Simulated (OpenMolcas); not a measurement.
**Single-point calculation of SiH₂O₂ (charge +1) (part 1 of 2)**

- system: SiH₂O₂, charge +1, multiplicity 2
- method: CASPT2/ANO-S-VDZ (OpenMolcas 26.06)

The geometry is that of the parent species in another charge or spin state. The geometry comes from this level: PBE0-D4/def2-TZVP.

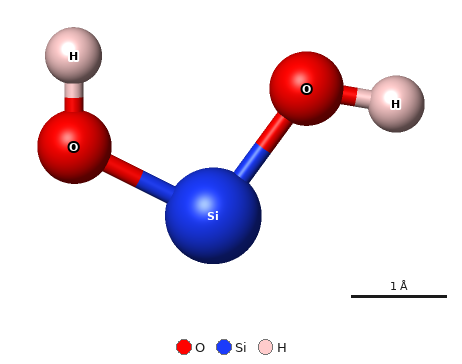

*The structure (ball-and-stick view, seen on its broad side).*

Bond lengths as drawn: H–O 0.96 Å and O–Si 1.64 to 1.66 Å.

## Input
```
&gateway
  coord
  5
  angstrom
  O       -1.443200      -0.105600      -0.275000
  Si      -0.212000      -0.791300       0.567700
  O        1.036000       0.187500       0.068600
  H       -1.231900       0.648900      -0.836100
  H        1.901100      -0.013100       0.433400
  basis = ANO-S-VDZ
  group = NoSym
  ricd

&seward

&rasscf
  fileorb = $CurrDir/step2.RasOrb
  spin = 2
  nactel = 3 0 0
  inactive = 14
  ras2 = 3
  orblisting = Nothing
  orbappear = Compact

&caspt2
  ipea = 0
  imaginary = 0.3
```

Run on 1 thread of Intel Xeon @ 2.50GHz (Skylake/Cascade Lake), 176 GiB of memory available, shared host.

Launched with:
```bash
export MOLCAS_MEM=1860
pymolcas step10.inp > step10.log
```

## The program's output
```
--- Start Module: gateway ---

                                              &GATEWAY

                       available to each process: 1.9 GB of memory, 1 thread

++    Symmetry information:
      ---------------------

                    Character Table for C1

                             E
                    a        1  x, y, xy, Rz, z, xz, Ry, yz, Rx, I
--

++    Basis set information:
      ----------------------

      Basis set label: O.ANO-S...3S2P.

      Electronic valence basis set:
      ------------------
      Associated Effective Charge   8.000000 au
      Associated Actual Charge      8.000000 au
      Nuclear Model: Point charge

      Shell  nPrim  nBasis  Cartesian Spherical Contaminant
         s      10       3        X
         p       6       2        X

      Basis set label: SI.ANO-S...4S3P.

      Electronic valence basis set:
      ------------------
      Associated Effective Charge  14.000000 au
      Associated Actual Charge     14.000000 au
      Nuclear Model: Point charge

      Shell  nPrim  nBasis  Cartesian Spherical Contaminant
         s      13       4        X
         p      10       3        X

      Basis set label: O.ANO-S...3S2P.

      Electronic valence basis set:
      ------------------
      Associated Effective Charge   8.000000 au
      Associated Actual Charge      8.000000 au
      Nuclear Model: Point charge

      Shell  nPrim  nBasis  Cartesian Spherical Contaminant
         s      10       3        X
         p       6       2        X

      Basis set label: H.ANO-S...2S.

      Electronic valence basis set:
      ------------------
      Associated Effective Charge   1.000000 au
      Associated Actual Charge      1.000000 au
      Nuclear Model: Point charge

      Shell  nPrim  nBasis  Cartesian Spherical Contaminant
         s       7       2        X
--

++    Molecular structure info:
      -------------------------

                    ************************************************
                    **** Cartesian Coordinates / bohr, angstrom ****
                    ************************************************

     Center  Label                x              y              z                     x              y              z
        1      O1              -2.727253      -0.199555      -0.519675             -1.443200      -0.105600      -0.275000
        2      SI2             -0.400622      -1.495340       1.072798             -0.212000      -0.791300       0.567700
        3      O3               1.957756       0.354324       0.129635              1.036000       0.187500       0.068600
        4      H4              -2.327954       1.226243      -1.580000             -1.231900       0.648900      -0.836100
        5      H5               3.592558      -0.024755       0.819007              1.901100      -0.013100       0.433400

                    ***************************************
                    *    InterNuclear Distances / bohr    *
                    ***************************************

               1 O1            2 SI2           3 O3            4 H4            5 H5
    1 O1       0.000000
    2 SI2      3.102940        0.000000
    3 O3       4.762110        3.142095        0.000000
    4 H4       1.821162        4.261333        4.695786        0.000000
    5 H5       6.462402        4.262924        1.814253        6.509431        0.000000

                    *******************************************
                    *    InterNuclear Distances / angstrom    *
                    *******************************************

               1 O1            2 SI2           3 O3            4 H4            5 H5
    1 O1       0.000000
    2 SI2      1.642005        0.000000
    3 O3       2.520000        1.662725        0.000000
    4 H4       0.963717        2.255000        2.484903        0.000000
    5 H5       3.419756        2.255842        0.960061        3.444643        0.000000
--

            Nuclear Potential Energy            103.64625360 au

--- Stop Module: gateway /rc=_RC_ALL_IS_WELL_ ---

--- Start Module: seward ---

                                              &SEWARD

                       available to each process: 1.9 GB of memory, 1 thread

               SEWARD will generate:
                  Multipole Moment integrals up to order  2
                  Kinetic Energy integrals
                  Nuclear Attraction integrals (point charge)
                  One-Electron Hamiltonian integrals
                  Velocity integrals
                  Orbital angular momentum around ( -0.3588  -0.6155   0.3712 )
                  Velocity quadrupole around ( -0.3588  -0.6155   0.3712 )
                  RI decomposed two-electron repulsion integrals stored Cholesky style
                   - acCD auxiliary basis
                   - CD Threshold:   1.00E-04

                   Integrals are discarded if absolute value <: 1.00E-14
                   Integral cutoff threshold is set to       <: 1.00E-16

            Nuclear Potential Energy            103.64625360 au

      Basis set specifications :
      Symmetry species         a
      Basis functions           35

--- Stop Module: seward /rc=_RC_ALL_IS_WELL_ ---
--- Module seward spent 1 second ---

--- Start Module: rasscf ---

                                              &RASSCF

                       available to each process: 1.9 GB of memory, 1 thread

      Header of the ONEINT file:
      --------------------------

      OrdInt status: non-squared

      Cartesian coordinates in angstrom:
      -----------------------------------------------------
      No.  Label        X            Y            Z
      -----------------------------------------------------
       1   O1        -1.44320000  -0.10560000  -0.27500000
       2   SI2       -0.21200000  -0.79130000   0.56770000
       3   O3         1.03600000   0.18750000   0.06860000
       4   H4        -1.23190000   0.64890000  -0.83610000
       5   H5         1.90110000  -0.01310000   0.43340000
      -----------------------------------------------------
      Nuclear repulsion energy =  103.64625360

++    Wave function specifications:
      -----------------------------

      Number of closed shell electrons          28
      Number of electrons in active shells       3
      Max number of holes in RAS1 space          0
      Max nr of electrons in RAS3 space          0
      Number of inactive orbitals               14
      Number of active orbitals                  3
      Number of secondary orbitals              18
      Spin quantum number                      0.5
      State symmetry                             1
--

++    Orbital specifications:
      -----------------------

      Symmetry species                           1
                                                 a
      Frozen orbitals                            0
      Inactive orbitals                         14
      Active orbitals                            3
      RAS1 orbitals                              0
      RAS2 orbitals                              3
      RAS3 orbitals                              0
      Secondary orbitals                        18
      Deleted orbitals                           0
      Number of basis functions                 35
--

++    CI expansion specifications:
      ----------------------------

      Number of CSFs                             8
      Number of determinants                     9
      Number of root(s) required                 1
      Root chosen for geometry opt.              1
      CI root used                               1

      highest root included in the CI            1
      max. size of the explicit Hamiltonian      8
--

++    Optimization specifications:
      ----------------------------

      RASSCF algorithm: LK RI/DF
      Maximum number of macro iterations       200
      Maximum number of SX iterations          100
      Threshold for RASSCF energy            1.000E-08
      Threshold for max MO rotation          1.000E-01
      Threshold for max BLB element          1.000E-04
      Level shift parameter                  5.000E-01
      Make Quasi-Newton update
--

      The MO-coefficients are taken from the file:
      step2.RasOrb
      Title: RASSCF average (pseudo-natural) orbitals

      Total molecular charge    1.00

      ************************************************************************************************************************
      *                                            Wave function control section                                             *
      ************************************************************************************************************************

                                         RASSCF iterations: Energy and convergence statistics
                                         ----------------------------------------------------

          iter iter root      energy       change     param      element    value   shift minimum  type update hh:mm:ss
 Nr of preliminary CI iterations:   1
        1   1  101    1  -439.30503570    0.00E+00  -1.20E-01*  10  32 1  1.25E-01*  0.50   0.00    SX    NO    0:00:00
        2   1   13    1  -439.36120292   -5.62E-02* -9.14E-02   14  24 1 -2.45E-02*  0.40   0.00    SX    NO    0:00:00
        3   1   15    1  -439.36586653   -4.66E-03* -2.82E-02   14  26 1  1.63E-02*  0.39   0.00    SX    NO    0:00:00
        4   1   15    1  -439.36719643   -1.33E-03* -1.60E-02   14  26 1  7.62E-03*  0.38   0.00    SX    NO    0:00:00
        5   1   14    1  -439.36751789   -3.21E-04* -1.74E-02   14  26 1  4.83E-03*  0.38   2.14    LS   YES    0:00:00
        6   1   15    1  -439.36765581   -1.38E-04*  8.49E-03   16  35 1  2.48E-03*  0.38   1.13    QN   YES    0:00:00
        7   1   15    1  -439.36768471   -2.89E-05* -7.77E-03   11  26 1  9.80E-04*  0.37   1.24    QN   YES    0:00:00
        8   1   15    1  -439.36769457   -9.86E-06* -1.12E-02   15  23 1  4.31E-04*  0.37   1.71    QN   YES    0:00:00
        9   1   15    1  -439.36770264   -8.07E-06* -4.05E-02   16  35 1 -5.08E-04*  0.37   2.50    QN   YES    0:00:00
       10   1   17    1  -439.36773599   -3.34E-05* -2.23E-01*  11  26 1 -1.62E-03*  0.37   2.50    QN   YES    0:00:00
       11   1   20    1  -439.36763529    1.01E-04* -2.32E-02   11  26 1 -9.23E-03*  0.35   0.45    SX   YES    0:00:00
       12   1   19    1  -439.36833923   -7.04E-04* -1.46E-01*  11  26 1 -6.16E-03*  0.35   2.50    QN   YES    0:00:00
       13   1   18    1  -439.36996765   -1.63E-03*  8.41E-02   13  23 1 -5.14E-03*  0.34   1.40    QN   YES    0:00:00
       14   1   16    1  -439.37064308   -6.75E-04* -5.60E-02    3  15 1 -4.31E-03*  0.33   1.37    QN   YES    0:00:00
       15   1   16    1  -439.37093529   -2.92E-04*  4.64E-02   10  22 1  3.13E-03*  0.33   2.00    QN   YES    0:00:00
       16   1   16    1  -439.37121448   -2.79E-04* -4.72E-02   11  26 1  2.72E-03*  0.33   1.94    QN   YES    0:00:00
       17   1   16    1  -439.37141097   -1.96E-04* -8.65E-02   13  23 1  1.76E-03*  0.33   2.21    QN   YES    0:00:00
       18   1   17    1  -439.37165789   -2.47E-04* -2.14E-01*  13  23 1  1.89E-03*  0.32   2.50    QN   YES    0:00:00
       19   1   17    1  -439.37216479   -5.07E-04* -1.01E-01*  10  22 1 -4.71E-03*  0.32   1.11    QN   YES    0:00:00
       20   1   21    1  -439.37239936   -2.35E-04*  6.45E-02   14  18 1 -6.94E-03*  0.31   1.12    QN   YES    0:00:00
       21   1   16    1  -439.37314204   -7.43E-04* -1.20E-01*  10  19 1 -8.25E-03*  0.31   2.50    QN   YES    0:00:00
       22   1   18    1  -439.37441838   -1.28E-03* -9.23E-02   11  26 1 -9.59E-03*  0.32   1.85    QN   YES    0:00:00
       23   1   19    1  -439.37550805   -1.09E-03*  1.25E-01*  11  26 1 -9.49E-03*  0.32   1.89    QN   YES    0:00:00
       24   1   24    1  -439.37657053   -1.06E-03*  2.30E-01*  11  26 1 -8.20E-03*  0.32   2.50    QN   YES    0:00:00
       25   1   21    1  -439.37872566   -2.16E-03*  1.54E-01*   3  16 1 -8.88E-03*  0.32   2.50    LS   YES    0:00:00
       26   1   18    1  -439.38057948   -1.85E-03*  1.26E-01*   3  16 1 -1.22E-02*  0.32   2.50    LS   YES    0:00:00
       27   1   18    1  -439.38177657   -1.20E-03*  9.67E-02    3  16 1 -1.45E-02*  0.32   1.52    QN   YES    0:00:00
       28   1   25    1  -439.38237657   -6.00E-04* -5.50E-02    3  16 1 -1.70E-02*  0.33   0.75    QN   YES    0:00:00
       29   1   16    1  -439.38387367   -1.50E-03* -5.38E-02    3  16 1 -1.42E-02*  0.32   1.57    QN   YES    0:00:00
       30   1   18    1  -439.38453680   -6.63E-04*  6.30E-02    3  16 1 -1.30E-02*  0.32   1.19    QN   YES    0:00:00
       31   1   16    1  -439.38482112   -2.84E-04*  1.31E-02    3  16 1 -1.29E-02*  0.33   1.12    QN   YES    0:00:00
       32   1   16    1  -439.38487155   -5.04E-05*  1.43E-02    3  16 1 -1.26E-02*  0.33   0.96    QN   YES    0:00:00
       33   1   16    1  -439.38484494    2.66E-05* -7.26E-02    3  16 1 -1.27E-02*  0.33   0.02    SX   YES    0:00:00
       34   1   14    1  -439.38653442   -1.69E-03* -7.40E-02    3  16 1 -6.48E-03*  0.33   2.24    LS   YES    0:00:00
       35   1   13    1  -439.38734168   -8.07E-04* -3.13E-02   13  35 1 -1.94E-03*  0.33   1.30    QN   YES    0:00:00
       36   1   13    1  -439.38749396   -1.52E-04* -1.05E-02   10  15 1 -1.57E-03*  0.33   1.23    QN   YES    0:00:00
       37   1   12    1  -439.38752095   -2.70E-05* -2.85E-03   10  15 1 -1.18E-03*  0.33   1.25    QN   YES    0:00:00
       38   1   11    1  -439.38753150   -1.06E-05*  3.58E-03   10  15 1 -9.16E-04*  0.32   1.46    QN   YES    0:00:00
       39   1   12    1  -439.38753985   -8.35E-06*  5.33E-03   10  15 1 -6.39E-04*  0.32   1.92    QN   YES    0:00:00
       40   1   12    1  -439.38754824   -8.39E-06*  3.87E-03    3  17 1 -4.51E-04*  0.32   1.65    QN   YES    0:00:00
       41   1   11    1  -439.38755265   -4.41E-06*  1.42E-03   14  27 1  2.31E-04*  0.32   1.52    QN   YES    0:00:00
       42   1   10    1  -439.38755411   -1.46E-06* -5.72E-04   10  19 1 -1.23E-04*  0.32   1.32    QN   YES    0:00:00
       43   1    9    1  -439.38755437   -2.67E-07*  1.69E-04   14  15 1 -6.03E-05   0.32   1.29    QN   YES    0:00:00
```

Time and hardware: the OpenMolcas run behind this (5 atoms in its input) needed 5.7 s of wall time on one thread of Intel Xeon Platinum 8259CL (Skylake/Cascade Lake). The machine was shared with other jobs.
